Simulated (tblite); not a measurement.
## Geometry relaxation, with input and output: CH₂NOSi

The run: geometry relaxation of CH₂NOSi, multiplicity 2, SMILES O=C=N[SiH2]. Method and program: IPEA1-xTB, R-SCC (tblite 0.8.0).

The geometry comes from this level: PBE0-D4/def2-TZVP.

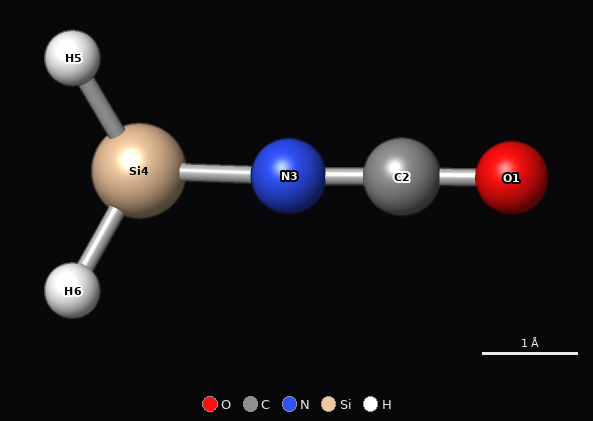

*The input geometry (ball-and-stick view, seen on its broad side; atoms are numbered from 1 in the order of the input).*

Bond lengths as drawn: C–N 1.19 Å, C–O 1.16 Å, H–Si 1.49 Å and N–Si 1.71 Å.

### Input (run.py)
```python
import json
import numpy as np
from ase import Atoms
from ase.units import Bohr
from tblite.ase import TBLite
from ase.units import kcal, mol as mol_
from ase.units import Debye
from ase.optimize import BFGS

molecule = Atoms(["O", "C", "N", "Si", "H", "H"], positions=Bohr * np.array([
    [2.059235, -3.828018, 3.043215],
    [1.225487, -2.225719, 1.786547],
    [0.408748, -0.538383, 0.527612],
    [-1.291250, 1.117962, -1.654077],
    [0.493785, 2.294505, -3.475395],
    [-2.816637, 3.058900, -0.315206],
]))
start = molecule.get_positions()

molecule.calc = TBLite(method="IPEA1-xTB", charge=0, multiplicity=2, verbosity=0)
opt = BFGS(molecule, trajectory="opt.traj", logfile="-")
done = opt.run(fmax=0.1, steps=400)
print("converged:", done, "after", opt.nsteps, "steps")
print(f"E: {molecule.get_potential_energy() / (kcal / mol_):.6f} kcal/mol")
print(f"Dipole: {np.linalg.norm(molecule.get_dipole_moment()) / Debye:.4f} D")
print("Charges:", np.round(molecule.get_charges(), 4))
print("Final positions (angstrom):")
for a in molecule:
    print(f"{a.symbol:<2} {a.x:12.6f} {a.y:12.6f} {a.z:12.6f}")
print(f"largest displacement {np.linalg.norm(molecule.positions - start, axis=1).max():.4f} angstrom")
json.dump(dict(energy=molecule.get_potential_energy(), forces=molecule.get_forces().tolist(), dipole=molecule.get_dipole_moment().tolist(), charges=molecule.get_charges().tolist(),
               symbols=molecule.get_chemical_symbols(), start=start.tolist(), final=molecule.positions.tolist(), success=bool(done)), open("results.json", "w"))
```

Run on 1 thread of Intel Xeon @ 2.50GHz (Skylake/Cascade Lake), 189 GiB of memory available, shared host.

Launch command:
```bash
python run.py
```

### Log
```
Step     Time          Energy          fmax
BFGS:    0 20:38:17     -379.564023        3.167873
BFGS:    1 20:38:17     -379.339530       11.462415
BFGS:    2 20:38:17     -379.663474        0.740740
BFGS:    3 20:38:17     -379.678730        1.093424
BFGS:    4 20:38:17     -379.689370        0.301156
BFGS:    5 20:38:17     -379.691764        0.226108
BFGS:    6 20:38:17     -379.695035        0.233693
BFGS:    7 20:38:17     -379.697157        0.241615
BFGS:    8 20:38:17     -379.699587        0.177347
BFGS:    9 20:38:17     -379.700632        0.111208
BFGS:   10 20:38:17     -379.701507        0.110813
BFGS:   11 20:38:17     -379.702368        0.131764
BFGS:   12 20:38:17     -379.703449        0.136287
BFGS:   13 20:38:18     -379.704578        0.129217
BFGS:   14 20:38:18     -379.705695        0.137067
BFGS:   15 20:38:18     -379.706583        0.125477
BFGS:   16 20:38:18     -379.707066        0.079343
converged: True after 16 steps
E: -8756.253017 kcal/mol
Dipole: 1.5342 D
Charges: [-0.1768  0.2816 -0.2293  0.2072 -0.0414 -0.0414]
Final positions (angstrom):
O      1.117700    -1.964196     1.625796
C      0.649103    -1.173892     0.945020
N      0.137118    -0.363178     0.213922
Si    -0.695281     0.595569    -0.888866
H      0.241060     1.230676    -1.758406
H     -1.407700     1.611121    -0.183664
largest displacement 0.1291 angstrom
```

### Trajectory as extended XYZ (Å, eV, eV/Å), 17 frames, from step=0 to step=16
```
6
Properties=species:S:1:pos:R:3:forces:R:3 step=0 energy=-379.56402
O     1.0897   -2.0257    1.6104   -0.9094   1.5274  -1.3175
C     0.6485   -1.1778    0.9454    1.4126  -2.0410   1.9683
N     0.2163   -0.2849    0.2792   -0.8243   0.8003  -1.0573
Si   -0.6833    0.5916   -0.8753    0.2965   0.9610   0.0766
H     0.2613    1.2142   -1.8391   -0.8021  -0.4362   0.9422
H    -1.4905    1.6187   -0.1668    0.8266  -0.8115  -0.6123
6
Properties=species:S:1:pos:R:3:forces:R:3 step=1 energy=-379.33953
O     1.0767   -2.0039    1.5916    2.6395  -5.3848   4.0538
C     0.6687   -1.2070    0.9735   -4.0936   8.6200  -6.3501
N     0.2045   -0.2735    0.2641    1.0125  -2.8691   1.7448
Si   -0.6791    0.6053   -0.8742    0.5140   0.3118   0.4618
H     0.2498    1.2080   -1.8256   -0.5778  -0.2141   0.5616
H    -1.4787    1.6071   -0.1756    0.5054  -0.4639  -0.4719
6
Properties=species:S:1:pos:R:3:forces:R:3 step=2 energy=-379.66347
O     1.0844   -2.0207    1.6037   -0.1981   0.2645  -0.2700
C     0.6567   -1.1786    0.9542   -0.0923   0.6569  -0.2538
N     0.2059   -0.2825    0.2676    0.0579  -0.7028   0.2268
Si   -0.6759    0.6099   -0.8720    0.1563   0.2101   0.1125
H     0.2447    1.2056   -1.8201   -0.3645  -0.1215   0.4764
H    -1.4738    1.6024   -0.1796    0.4406  -0.3072  -0.2918
6
Properties=species:S:1:pos:R:3:forces:R:3 step=3 energy=-379.67873
O     1.0803   -2.0150    1.5980    0.0152  -0.0554   0.0300
C     0.6571   -1.1707    0.9527    0.2586  -0.2320   0.3263
N     0.2054   -0.2922    0.2695   -0.5611   0.5889  -0.7307
Si   -0.6730    0.6149   -0.8701    0.1611  -0.2059   0.2187
H     0.2377    1.2029   -1.8111   -0.1489   0.0012   0.2801
H    -1.4655    1.5962   -0.1852    0.2750  -0.0968  -0.1243
6
Properties=species:S:1:pos:R:3:forces:R:3 step=4 energy=-379.68937
O     1.0791   -2.0147    1.5967   -0.0670   0.1802  -0.1125
C     0.6592   -1.1654    0.9537    0.0962  -0.0701   0.1172
N     0.1978   -0.2912    0.2612   -0.0973  -0.0415  -0.0933
Si   -0.6686    0.6159   -0.8658   -0.0675  -0.2935   0.0008
H     0.2307    1.2010   -1.8012    0.0396   0.1191   0.0706
H    -1.4563    1.5905   -0.1908    0.0960   0.1057   0.0171
6
Properties=species:S:1:pos:R:3:forces:R:3 step=5 energy=-379.69176
O     1.0784   -2.0130    1.5956    0.0016   0.0751  -0.0155
C     0.6601   -1.1636    0.9541    0.0202   0.0161   0.0170
N     0.1955   -0.2926    0.2591   -0.0229  -0.1021  -0.0007
Si   -0.6689    0.6116   -0.8650   -0.1189  -0.1739  -0.0822
H     0.2301    1.2025   -1.7985    0.0259   0.1004   0.0730
H    -1.4533    1.5912   -0.1915    0.0941   0.0844   0.0084
6
Properties=species:S:1:pos:R:3:forces:R:3 step=6 energy=-379.69504
O     1.0780   -2.0095    1.5944    0.1118  -0.0767   0.1363
C     0.6616   -1.1602    0.9549   -0.0725   0.0658  -0.0919
N     0.1911   -0.2967    0.2554    0.0344  -0.1018   0.0596
Si   -0.6724    0.6019   -0.8664   -0.1565   0.0289  -0.1711
H     0.2293    1.2069   -1.7918   -0.0051   0.0527   0.0776
H    -1.4458    1.5937   -0.1928    0.0879   0.0312  -0.0105
6
Properties=species:S:1:pos:R:3:forces:R:3 step=7 energy=-379.69716
O     1.0792   -2.0073    1.5951    0.1419  -0.0935   0.1717
C     0.6625   -1.1585    0.9554   -0.1022   0.0386  -0.1164
N     0.1879   -0.3003    0.2528    0.0326  -0.0759   0.0517
Si   -0.6773    0.5953   -0.8699   -0.1253   0.1074  -0.1576
H     0.2286    1.2109   -1.7857   -0.0157   0.0215   0.0653
H    -1.4388    1.5959   -0.1939    0.0687   0.0019  -0.0147
6
Properties=species:S:1:pos:R:3:forces:R:3 step=8 energy=-379.69959
O     1.0827   -2.0042    1.5981    0.1196  -0.0168   0.1299
C     0.6627   -1.1579    0.9554   -0.0981  -0.0407  -0.0930
N     0.1834   -0.3057    0.2493   -0.0067  -0.0394   0.0018
Si   -0.6859    0.5879   -0.8771   -0.0289   0.1265  -0.0611
H     0.2276    1.2169   -1.7764   -0.0116  -0.0104   0.0287
H    -1.4283    1.5992   -0.1955    0.0257  -0.0192  -0.0063
6
Properties=species:S:1:pos:R:3:forces:R:3 step=9 energy=-379.70063
O     1.0858   -2.0022    1.6010    0.0706   0.0588   0.0604
C     0.6615   -1.1594    0.9546   -0.0626  -0.0793  -0.0464
N     0.1812   -0.3085    0.2476   -0.0414  -0.0331  -0.0361
Si   -0.6899    0.5865   -0.8810    0.0293   0.0728   0.0129
H     0.2271    1.2193   -1.7722    0.0073  -0.0107  -0.0008
H    -1.4237    1.6005   -0.1961   -0.0032  -0.0085   0.0100
6
Properties=species:S:1:pos:R:3:forces:R:3 step=10 energy=-379.70151
O     1.0895   -1.9995    1.6043    0.0170   0.1092  -0.0079
C     0.6593   -1.1623    0.9529   -0.0158  -0.0793   0.0025
N     0.1789   -0.3114    0.2458   -0.0686  -0.0460  -0.0614
Si   -0.6924    0.5869   -0.8837    0.0638   0.0096   0.0645
H     0.2272    1.2209   -1.7694    0.0289  -0.0028  -0.0251
H    -1.4206    1.6014   -0.1962   -0.0253   0.0093   0.0274
6
Properties=species:S:1:pos:R:3:forces:R:3 step=11 energy=-379.70237
O     1.0938   -1.9953    1.6078   -0.0243   0.1180  -0.0533
C     0.6565   -1.1658    0.9508    0.0301  -0.0486   0.0432
N     0.1756   -0.3155    0.2433   -0.0819  -0.0674  -0.0702
Si   -0.6936    0.5879   -0.8852    0.0693  -0.0278   0.0794
H     0.2279    1.2224   -1.7673    0.0447   0.0036  -0.0393
H    -1.4182    1.6024   -0.1957   -0.0378   0.0222   0.0402
6
Properties=species:S:1:pos:R:3:forces:R:3 step=12 energy=-379.70345
O     1.0996   -1.9888    1.6123   -0.0500   0.0824  -0.0717
C     0.6529   -1.1701    0.9481    0.0715   0.0095   0.0726
N     0.1698   -0.3225    0.2388   -0.0799  -0.0913  -0.0622
Si   -0.6941    0.5891   -0.8860    0.0468  -0.0334   0.0571
H     0.2294    1.2243   -1.7650    0.0540   0.0055  -0.0444
H    -1.4155    1.6040   -0.1944   -0.0424   0.0273   0.0484
6
Properties=species:S:1:pos:R:3:forces:R:3 step=13 energy=-379.70458
O     1.1053   -1.9811    1.6165   -0.0431   0.0113  -0.0474
C     0.6499   -1.1734    0.9458    0.0815   0.0740   0.0677
N     0.1620   -0.3320    0.2328   -0.0591  -0.1025  -0.0376
Si   -0.6940    0.5903   -0.8862    0.0051  -0.0032   0.0061
H     0.2317    1.2263   -1.7628    0.0517   0.0003  -0.0366
H    -1.4129    1.6060   -0.1924   -0.0361   0.0202   0.0479
6
Properties=species:S:1:pos:R:3:forces:R:3 step=14 energy=-379.70569
O     1.1107   -1.9734    1.6205   -0.0110  -0.0634   0.0041
C     0.6483   -1.1751    0.9446    0.0544   0.1227   0.0275
N     0.1525   -0.3437    0.2256   -0.0264  -0.0926  -0.0055
Si   -0.6939    0.5917   -0.8864   -0.0348   0.0403  -0.0465
H     0.2348    1.2284   -1.7608    0.0394  -0.0104  -0.0193
H    -1.4105    1.6082   -0.1895   -0.0216   0.0034   0.0397
6
Properties=species:S:1:pos:R:3:forces:R:3 step=15 energy=-379.70658
O     1.1153   -1.9671    1.6239    0.0163  -0.0902   0.0390
C     0.6482   -1.1751    0.9444    0.0123   0.1237  -0.0169
N     0.1431   -0.3556    0.2184    0.0021  -0.0588   0.0163
Si   -0.6944    0.5936   -0.8875   -0.0495   0.0595  -0.0666
H     0.2384    1.2301   -1.7592    0.0250  -0.0206  -0.0012
H    -1.4085    1.6102   -0.1863   -0.0062  -0.0137   0.0293
6
Properties=species:S:1:pos:R:3:forces:R:3 step=16 energy=-379.70707
O     1.1177   -1.9642    1.6258    0.0194  -0.0584   0.0346
C     0.6491   -1.1739    0.9450   -0.0120   0.0725  -0.0299
N     0.1371   -0.3632    0.2139    0.0095  -0.0098   0.0123
Si   -0.6953    0.5956   -0.8889   -0.0366   0.0398  -0.0483
H     0.2411    1.2307   -1.7584    0.0165  -0.0235   0.0090
H    -1.4077    1.6111   -0.1837    0.0032  -0.0207   0.0224
```

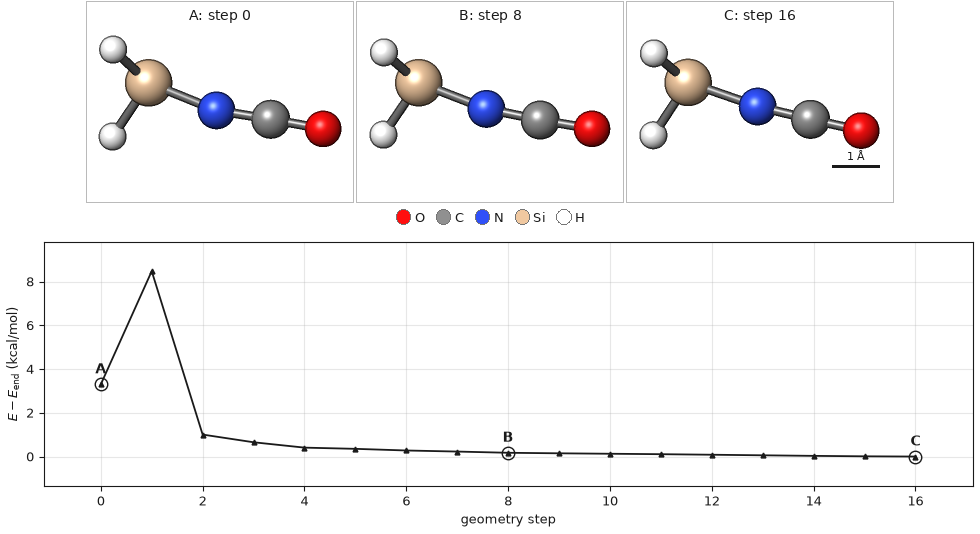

*Frames of the relaxation (ball-and-stick view, seen at a tilt) above the curves, on which the letters mark them (steps are counted from 0).*

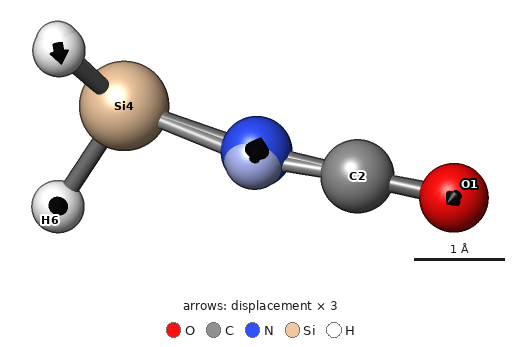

*Start (faint) and end (solid) with the displacements as black arrows, magnified 3 times (ball-and-stick view, seen at a tilt). The two geometries are laid on each other by the best rigid fit.*

The largest move after the best rigid fit is that of N3, 0.13 Å. By element the largest moves are N 0.13 Å, H 0.08 Å, O 0.07 Å, Si 0.02 Å. C stays in place. Distances before and after: Si4–H5 1.486 → 1.427 Å, N3–Si4 1.706 → 1.682 Å, O1–C2 1.164 → 1.144 Å, C2–N3 1.195 → 1.206 Å. Among the angles that change: C2–N3–Si4 162.2° → 172.3°, H5–Si4–H6 111.4° → 108.2°. After 16 geometry steps the energy has fallen by 3.30 kcal/mol. Largest force component: 2 eV/Å at the start, 0.072 eV/Å at the end. (Atoms are counted from 1 in the order of the input.)

### Summary

| quantity | value |
| --- | --- |
| outcome | converged |
| total energy | −13.953977 hartree |
| largest force | 0.079 eV/Å |
| dipole moment | 1.53 D |
| wall time | 1.7 s |
| peak memory | 0.11 GiB |

### Remarks

Settings chosen away from the usual ones: fmax. These settings are looser than, or depart from, a standard set-up, so the numbers are not reference values for this system. The record of the run, not the program, notes: no spin polarisation.
